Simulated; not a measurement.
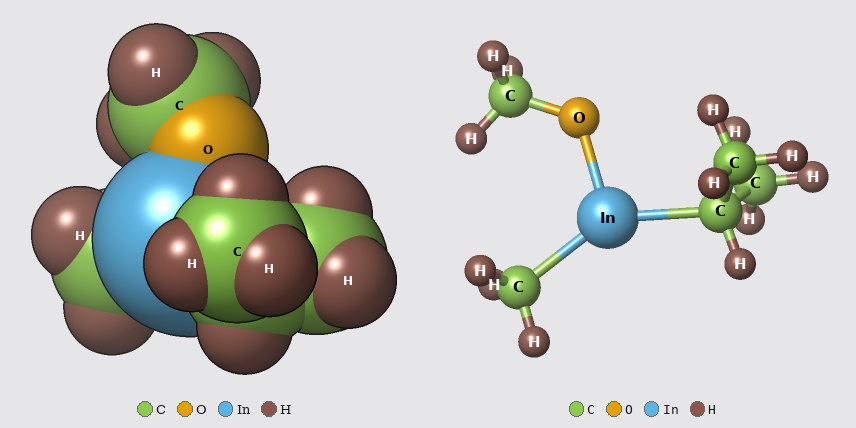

Two views of one molecule.

The computed structure is the end point of a PBE0-D4/def2-TZVP optimisation. No frequency run is at hand to confirm it as a minimum.

Describe the molecule.

It has 20 atoms: 5 carbon, 13 hydrogen, 1 indium and 1 oxygen (C5H13InO). Its SMILES string is `C[O][In]([CH3])[CH](C)C`. This geometry has Cs symmetry. Coordination: 5 C tetrahedral; 1 O bent; 1 In trigonal planar.

The parts below concern this one geometry. Atoms keep their numbers from picture to picture.

### Dipole moment

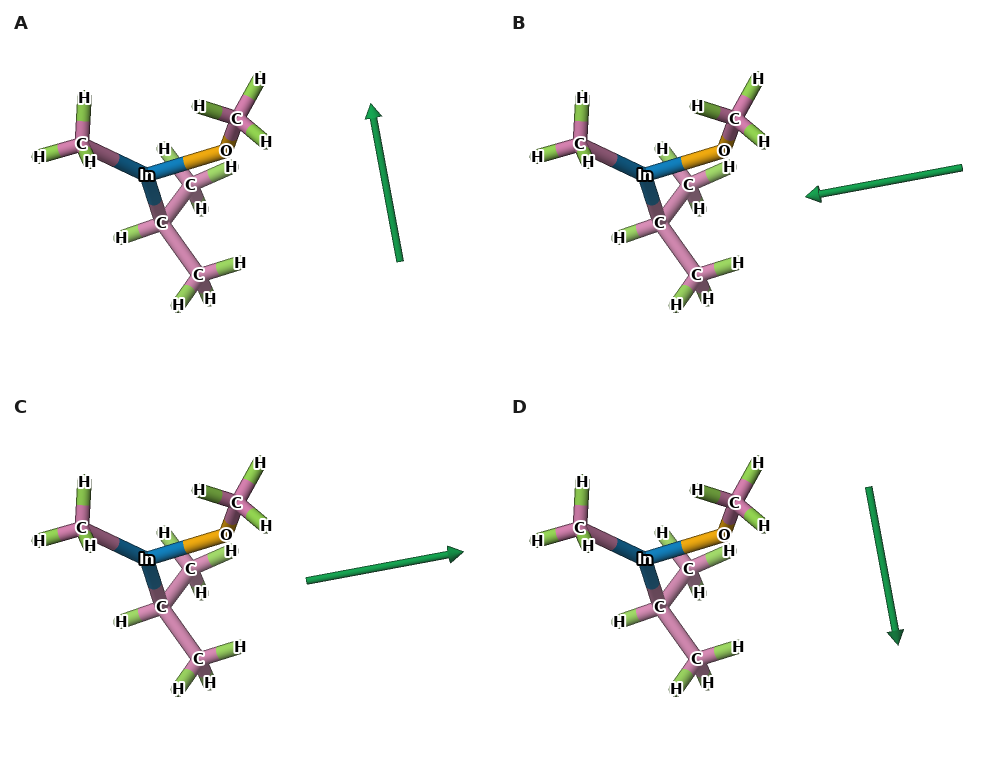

The same molecule four times, each with an arrow. No frequency run is at hand to confirm it as a minimum. Method: RKS ωB97M-V/def2-TZVPP, core potentials on In.

Which arrow points along the dipole moment, from the negative to the positive end?

B. The dipole moment is 2.39 D.

### Electronic properties

No frequency run is at hand to confirm it as a minimum. Properties computed with RKS revPBE-D4/def2-TZVPP, core potentials on In.

Estimate the dispersion correction.

−119.5 kJ/mol.

Estimate the HOMO energy (Kohn–Sham orbital).

−5.30 eV.

What is the HOMO–LUMO gap?

3.93 eV.

### Charges

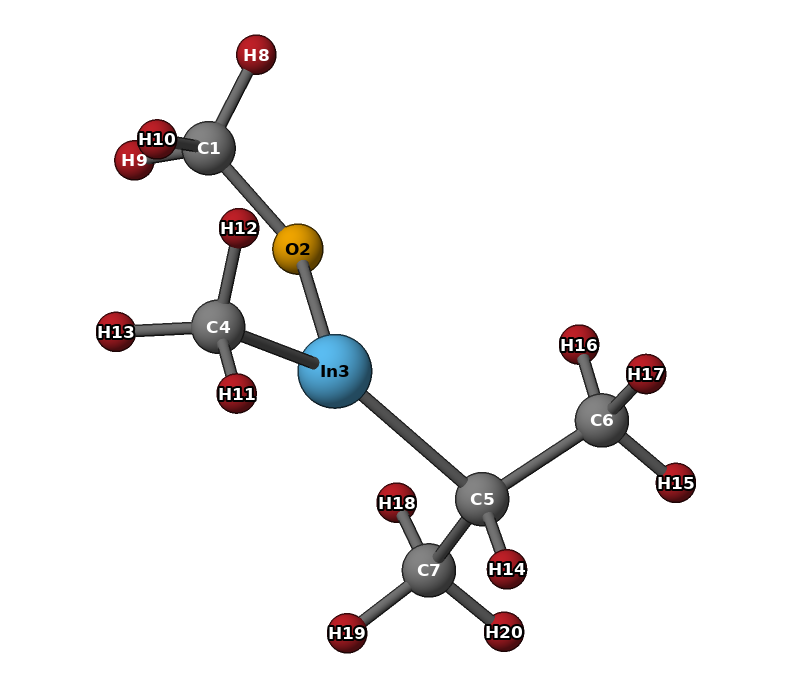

The questions are on Mulliken charges. No frequency run is at hand to confirm it as a minimum. Level of theory: RKS ωB97M-V/def2-TZVPP, core potentials on In.

Which atom carries the highest charge (most positive or least negative)?

In3 (0.74 e).

And the lowest?

C4 (−0.58 e).

List the Mulliken charges.

```tsv
atom	value (e)
C1	−0.14
O2	−0.54
In3	0.74
C4	−0.58
C5	−0.26
C6	−0.35
C7	−0.35
H8	0.09
H9	0.09
H10	0.07
H11	0.14
H12	0.14
H13	0.14
H14	0.12
H15	0.10
H16	0.14
H17	0.10
H18	0.14
H19	0.10
H20	0.10
```

Mulliken values depend strongly on the basis set and can even reverse the polarity of a bond.

Wall time of the runs with 20 atoms in the input: revPBE-D4/def2-TZVPP single point, 4.6 s; wB97M-V/def2-TZVPP single point, 11 s; PBE0-D4/def2-TZVP relaxation, 45 s. They ran on one NVIDIA H100 GPU, with 2 threads of AMD EPYC 7R13. Launch command: `dft run in.yaml --threads 2 --pin off --events-out ev --progress --plain --max-ram 32768MiB --backend cuda --devices 0, --max-vram 18GiB`. The times give a sense of scale, and aren't a controlled comparison. The hosts and some GPUs were shared, so the times are rough. The program was a development build.
